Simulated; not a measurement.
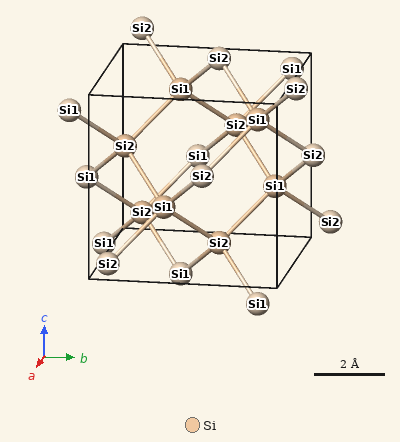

Fig. 1: The input geometry (ball-and-stick view of the cell 4 times as large as that of the calculation, set on its symmetry axes, seen slightly off an axis; neighbours outside the cell are drawn fainter; atoms are numbered from 1 in the order of the input). Near neighbours in the crystal (not all of them lie inside the picture): Si has 4 Si at 2.37 Å.

**Run report: Si, geometry relaxation**

- system: Si (Fd-3m, 2 atoms in the cell)
- method: DFT, PBE, PAW with the program's default frozen-core files, scalar-relativistic, no spin polarisation

The structure was built on a prototype by a generator; it need not be a known phase. It belongs to a series of runs on one base structure; here: bulk cell relaxed. Figures and captions count atoms from 1; the log counts them from 0 in places.

## The input
```yaml
crystal:
  lattice:
    - [0.0, 2.7354715901, 2.7354715901]
    - [2.7354715901, 0.0, 2.7354715901]
    - [2.7354715901, 2.7354715901, 0.0]
  atoms:
    - { symbol: Si, position: [-0.125, -0.125, -0.125] }
    - { symbol: Si, position: [0.125, 0.125, 0.125] }
kpoints:
  mp_grid: { grid: [10, 10, 10] }
scf:
  occupations: { method: fermi_dirac, width: 0.02 }
hamiltonian:
  xc: pbe
  pseudopotentials: { kind: paw }
output:
  forces: true
  stress: true
relax:
  f_tol: 0.005
  max_steps: 40
  cell: {}
```

Run as:
```bash
dft run input.yaml --threads 1 --pin off --max-ram 3584MiB --backend cpu --events-out ev --progress --plain --runs-dir out
```

## Log
```
Engine: dft, aarch64-unknown-linux-gnu
Pseudopotentials: kind: paw
Pseudopotential: Si, paw, valence charge 4, recommended cutoff 420 eV (normal), Si.paw
Functional definition: PBE
  parameter kappa = 0.804
  parameter beta = 0.06672455060314922
  exchange = pbe_x(kappa = kappa, mu = beta*pi^2/3)
  correlation = pbe_c(beta = beta)
Crystal: 2 atoms, lattice volume = 40.938 Å³
Basis set: ecut = 420 eV, 821 PW (Γ), exchange–correlation on 54×54×54 points (8 copies of the dense FFT grid, shifted against one another)
Bands: 8, of which v1, the nominal top of the filled ones, is band 4 counted from 1 (3 counted from 0)
Symmetry: 48 space group operations
Space group: Fd-3m (ITA 227), of the structure as read, at distance tolerance 3.4e-5 Å
k-points: 47 of 1000
Non-local potential: Si, projectors of the file, l = 0: 2, l = 1: 2, l = 2: 2
PAW form: soft (Blöchl's): semilocal exchange-correlation on the pseudo side does not see the compensation charge
PAW one-centre angular grid: Si, 110 points (default); XC on 64 Gauss nodes
Initial density: superposition of atomic densities (neutral atoms: chi_scale 0, normalization atom), corrected by the library's trained network
Initial wavefunctions: pseudopotential atomic-orbital guess
Functional: x = pbe(κ = 0.804, μ = 0.2195149727645171), c = pbe(β = 0.06672455060314922)
SCF iter   1: F=—  HF=-1271.619198 eV  |F-HF|=—  |Δ(HF+E_count)|=         —  Δρ=1.33e-3  dr2=4.73e-4  ethr=1.77e-3  ⟨swp⟩=6.2  Hψ=3413  notcnv=0
preconditioner: auto → none  [insulator: Δε(μ)=0.615 eV  Ē_g=9.371 eV  σ=0.020 eV  W_gap=1.00  n_scr=8 (ndim 8)  ℏωp=16.4 eV  f_vac=0.000  D(μ)=0.00/eV (n_scr^D=0)  ε∞_Penn≈4.1]
SCF iter   2: F=—  HF=-1271.619576 eV  |F-HF|=—  |Δ(HF+E_count)|=   3.78e-4  Δρ=5.33e-4  dr2=6.79e-5  ethr=5.91e-6  ⟨swp⟩=2.1  Hψ=963  notcnv=0
SCF iter   3: F=—  HF=-1271.619623 eV  |F-HF|=—  |Δ(HF+E_count)|=   4.69e-5  Δρ=1.04e-4  dr2=2.77e-6  ethr=8.49e-7  ⟨swp⟩=2.0  Hψ=564  notcnv=0
iter 4 did not close the SCF: its close was put off for the readings that it lacked (scf_convergence_deferred on its scf_iter line)
SCF iter   4: F=-1271.619625 eV  HF=-1271.619625 eV  |F-HF|=2.02e-8  |Δ(HF+E_count)|=   1.95e-6  Δρ=1.10e-5  dr2=2.99e-8  ethr=3.46e-8  ⟨swp⟩=2.0  Hψ=564  notcnv=0
iter 5 did not close the SCF: its close was put off for the readings that it lacked (scf_convergence_deferred on its scf_iter line)
SCF iter   5: F=-1271.619625 eV  HF=-1271.619625 eV  |F-HF|=2.07e-10  |Δ(HF+E_count)|=   2.46e-8  Δρ=8.04e-7  dr2=1.07e-10  ethr=3.73e-10  ⟨swp⟩=2.5  Hψ=557  notcnv=0
SCF iter   6: F=-1271.619625 eV  HF=-1271.619625 eV  |F-HF|=2.27e-13  |Δ(HF+E_count)|=  2.28e-10  Δρ=8.02e-8  dr2=1.89e-12  ethr=1.33e-12  ⟨swp⟩=1.0  Hψ=1128  notcnv=0
SCF 1 converged in 6 iterations: F = -1271.619625 eV  dr2 = 1.89e-12
  greatest PAW one-centre occupation: 0.633 electrons in one spin orbital (limit 2), on the Si atom at site 1 (counted from 0), in its partial waves of l = 0
relax step   1: F+E_penalty+E_count = -1271.61962480 eV  Δ(F+E_penalty+E_count) = +0.000e0 eV  max|allowed force component| = 9.252e-18 eV/Å  Δτ_max = 0.0000 Å  P = -0.035 GPa  Ω = 40.938 Å³  (6 SCF iters, dr2 threshold 1.00e-7 eV, accepted)
Initial density: handed on by an earlier stage of this run
Initial wavefunctions: pseudopotential atomic-orbital guess (no wavefunctions were taken with the density)
iter 1 solved again at ethr=8.99e-8 eV; its pass at ethr=3.10e-3 eV (dr2=7.19e-6 eV) is discarded
SCF iter   1: F=—  HF=-1271.619628 eV  |F-HF|=—  |Δ(HF+E_count)|=         —  Δρ=3.57e-7  dr2=3.05e-11  ethr=8.99e-8  ⟨swp⟩=3.0  Hψ=4573  notcnv=0
eigensolver tolerance schedule: the retry pair's looser diagonalisation over-reported the residual by 235826.87 of it (diagonalisation noise at an unbounded share of the residual, at the tolerance the schedule requests for it); recorded, not acted on — ethr = c·dr2/N_el stays at c = 1.0e-1
preconditioner: auto → none  [insulator: Δε(μ)=0.617 eV  Ē_g=9.372 eV  σ=0.020 eV  W_gap=1.00  n_scr=8 (ndim 8)  ℏωp=16.4 eV  f_vac=0.000  D(μ)=0.00/eV (n_scr^D=0)  ε∞_Penn≈4.1]
SCF iter   2: F=—  HF=-1271.619625 eV  |F-HF|=—  |Δ(HF+E_count)|=   2.77e-6  Δρ=1.37e-7  dr2=5.21e-12  ethr=1.00e-12  ⟨swp⟩=4.2  Hψ=1875  notcnv=0
SCF iter   3: F=-1271.619625 eV  HF=-1271.619625 eV  |F-HF|=1.36e-12  |Δ(HF+E_count)|=  3.87e-12  Δρ=8.39e-8  dr2=1.58e-12  ethr=1.00e-12  ⟨swp⟩=3.5  Hψ=1342  notcnv=0
SCF 2 converged in 3 iterations: F = -1271.619625 eV  dr2 = 1.58e-12
relax step   2: F+E_penalty+E_count = -1271.61962480 eV  Δ(F+E_penalty+E_count) = +4.547e-13 eV  max|allowed force component| = 3.701e-17 eV/Å  Δτ_max = 0.0000 Å  P = -0.035 GPa  Ω = 40.938 Å³  stress off target by 3.50e-2 GPa  SCF on the basis re-selected at this cell (its energy is not comparable with the rows above)  (3 SCF iters)
basis re-selected at this cell: Δ(F+E_penalty+E_count) = +4.547e-13 eV, ΔP = +0.000 GPa vs the last step (what re-selecting the basis moved, of the pressure what is left beyond the Pulay correction that the steps carried, after the strain that the cell walked since its last selection, with what the two solves' SCF thresholds leave and, on support functions, any second-order correction that the steps lacked; it is no measure of the basis error at this ecutwfc). This SCF's stress stands 3.50e-2 GPa from its target on what of the cell is left free (relax.cell.stress_tol is 5.00e-2 GPa) and its largest allowed force component is 3.70e-17 eV/Å (relax.f_tol is 5.00e-3 eV/Å): within both
SCF converged after 3 iterations
Free energy (F): -1271.619625 eV
Harris-Foulkes:  -1271.619625 eV  (|F-HF|=1.36e-12)
Internal energy: -1271.619625 eV  (E = F + TS)
E sigma→0 (E₀):  -1271.619625 eV
Fermi energy:    6.300797 eV
--- Per-component energies (eV) ---
  E_band       = 7.991133
  E_kinetic    = 80.124747
  E_local      = -56.176474  (includes V_loc(G=0)·N_el)
  E_nonlocal   = 51.743464
  E_hartree    = 15.182868
  E_xc         = -110.115484
  E_vxc        = -93.144506  (∫ρ·V_xc dr)
  E_paw        = -1025.527981  (= ΣΔE_a)
  E_vpaw       = -4.921854  (= ΣTr[D̂ρ^β])
  E_aug_tail   = 0.000013  (compensation charges beyond the density's cutoff)
  E_ewald      = -226.850777
  E_smearing   = -0.000000  (= −TS)
  E_closure    = 0.000000  (closes the sum)
  Σ components = -1271.619625   (vs F -1271.619625, Δ=0.00e0)
--- Forces (eV/Å), atoms counted from 1 ---
  atom   1  Si     0.00000000    -0.00000000    -0.00000000
  atom   2  Si    -0.00000000    -0.00000000     0.00000000
  max |Σ_I F_I| component: 3.24e-17 eV/Å
--- Stress (GPa, compression-positive) ---
       -0.034999       0.000000      -0.000000
       -0.000000      -0.034999      -0.000000
       -0.000000       0.000000      -0.034999
  P = ⅓ Tr σ = -0.0350 GPa (-0.350 kbar)
--- Relaxed structure (1 steps of the walk, 1 accepted, 1 SCFs on fresh bases) ---
  F+E_penalty+E_count = -1271.61962480 eV   max|allowed force component| = 3.701e-17 eV/Å   (the final SCF, on the basis selected at the relaxed cell)
  cell:  # Å, volume = 40.9380 Å³
    - [0.0, 2.7354715901, 2.7354715901]
    - [2.7354715901, 0.0, 2.7354715901]
    - [2.7354715901, 2.7354715901, 0.0]
  atoms:
    - { symbol: Si, position: [-0.125, -0.125, -0.125] }
    - { symbol: Si, position: [0.125, 0.125, 0.125] }
```

## Trajectory as extended XYZ (Å, eV, eV/Å), 2 frames, from step=1 to step=2
```
2
Lattice="0.0000 2.7355 2.7355 2.7355 0.0000 2.7355 2.7355 2.7355 0.0000" Properties=species:S:1:pos:R:3:forces:R:3 step=1 energy=-1271.61963 pressure_GPa=-0.04
Si   -0.6839   -0.6839   -0.6839    0.0000   0.0000   0.0000
Si    0.6839    0.6839    0.6839    0.0000   0.0000   0.0000
2
Lattice="0.0000 2.7355 2.7355 2.7355 0.0000 2.7355 2.7355 2.7355 0.0000" Properties=species:S:1:pos:R:3:forces:R:3 step=2 energy=-1271.61963 pressure_GPa=-0.03
Si   -0.6839   -0.6839   -0.6839    0.0000   0.0000   0.0000
Si    0.6839    0.6839    0.6839    0.0000   0.0000   0.0000
```

## Summary

- outcome: converged
- space group (tolerance 0.01 Å): Fd-3m (227)
- electrons treated: 8
- free energy: −1271.6196 eV
- Fermi energy: 6.301 eV
- pressure: −0.03 GPa
- final volume: 40.94 Å³
- largest force (length of the vector) at the end: under 0.001 eV/Å
- final cell: a = 3.869 Å, b = 3.869 Å, c = 3.869 Å, α = 60.00°, β = 60.00°, γ = 60.00°
- hardware: 1 thread of Arm Neoverse V2, 24 GiB of memory available, shared host
- wall time: 2.1 s
- peak memory: 0.28 GiB
